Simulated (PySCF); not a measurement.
BSi₂H₄Cl: EPR calculation

System: BSi₂H₄Cl, multiplicity 3.
Method: UKS BHandHLYP, IGLO-III on B Cl Si, pcH-1 on H, non-relativistic, mean-field spin-orbit, GIAO (PySCF 2.14.0).

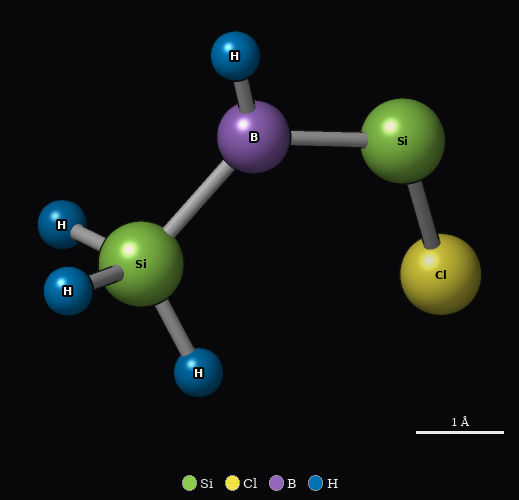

**Figure 1.** The structure (ball-and-stick view, seen at a tilt).

## Input
```
{"job": {"kind": "epr", "xc": "BHandHLYP"}, "charge": 0, "multiplicity": 3}
Si     1.833204     1.029609    -0.092016
Cl     2.877449    -0.743973     0.131265
B     -0.102523     1.000007    -0.134539
Si    -1.017695    -0.783511     0.027155
H     -0.655597     2.060495    -0.291679
H     -1.308993    -1.306808    -1.348349
H     -2.322953    -0.646786     0.749931
H     -0.188025    -1.803539     0.737954
```

The first line tells a small driver script what to run in PySCF; the rest is the geometry in Å.

Command:
```bash
OMP_NUM_THREADS=1 python <driver script> task.json out
```

## The program's output
```
UKS, coarse grid
  cycle   1  E = -1066.35315827  |g| = 2.44e-01
  cycle   2  E = -1066.36853854  |g| = 2.10e-01
  cycle   3  E = -1066.39351666  |g| = 3.57e-02
  cycle   4  E = -1066.39460550  |g| = 1.00e-02
  cycle   5  E = -1066.39486184  |g| = 4.96e-03
  cycle   6  E = -1066.39494400  |g| = 3.13e-03
  cycle   7  E = -1066.39499301  |g| = 1.69e-03
  cycle   8  E = -1066.39500759  |g| = 7.01e-04
  cycle   9  E = -1066.39500924  |g| = 1.91e-04
UKS, final grid
  cycle   1  E = -1066.39500469  |g| = 1.23e-04
  cycle   2  E = -1066.39500472  |g| = 8.14e-05
  cycle   3  E = -1066.39500472  |g| = 4.34e-05
  cycle   4  E = -1066.39500473  |g| = 2.20e-05
E = -1066.39500473 Eh   <S^2> = 2.0062 (exact 2.0000)
g shifts (ppm)      1          2          3
  rmc          -136       -136       -136
  gc             36         18         65
  oz_so       -3657       2005       3297
  total       -3757       1887       3226
hyperfine (MHz)  atom isotope    a_iso     a_fc   dipolar eigenvalues
    0  29Si    -246.93    -247.92    -45.34    -23.73     69.07
    1  35Cl      15.83      15.63    -15.77      1.39     14.38
    2   11B      44.16      44.28    -16.02      7.72      8.30
    3  29Si     -10.95     -10.97     -6.63      2.92      3.71
    4    1H     -20.02     -19.99     -5.41     -3.83      9.24
    5    1H      20.11      20.11     -1.57     -0.83      2.41
    6    1H      18.03      18.03     -1.40     -0.75      2.15
    7    1H       0.32       0.32     -1.70     -0.98      2.68
zero-field splitting (cm-1)  D = 2.2822  E = 0.0167  (spin-spin 0.1581, spin-orbit 2.1831)
```

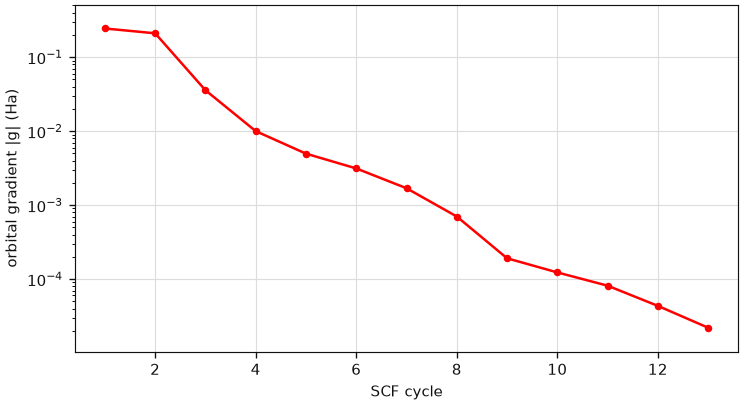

**Figure 2.** Convergence of the self-consistent field: orbital gradient |g| against the SCF cycle. All cycles printed in the log are drawn one after another.

## Summary

| quantity | value |
| --- | --- |
| outcome | converged |
| total energy | −1066.395005 hartree |
| ⟨S²⟩ | 2.006 |
| isotropic g | 2.0028 |
| hardware | 1 CPU thread, shared host |
| wall time | 80 s |
| peak memory | 0.67 GiB |

Hardware: one thread of Arm Neoverse N1. The machine was shared with other jobs.
